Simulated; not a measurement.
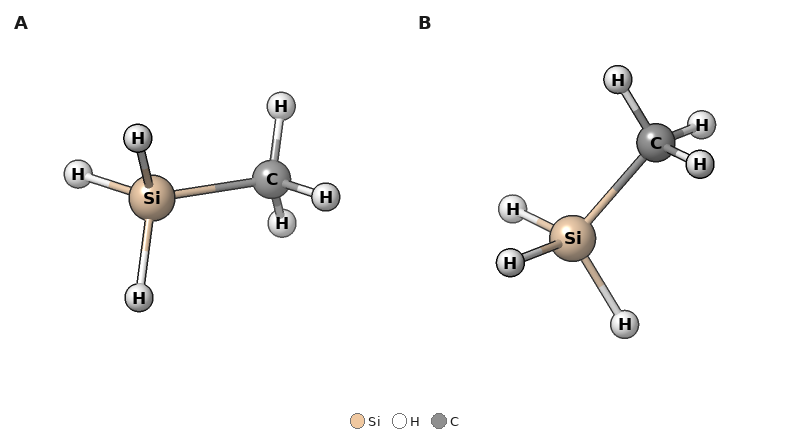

Depth is shown by fading: the farther an atom, the more it takes the colour of the background. The computed structure is the end point of a PBE0-D4/def2-TZVP optimisation.

How are A and B related: the same structure turned, mirror images, conformers, diastereomers or constitutional isomers?

They are the same structure, CH6Si, seen from two directions. With point group C3v it is achiral, so its mirror image would be the same too.

The PBE0-D4/def2-TZVP relaxation behind this (8 atoms in its input) took 3.4 s (wall time) on 4 threads of Arm Neoverse V1. The host was shared, and the program was a development build.
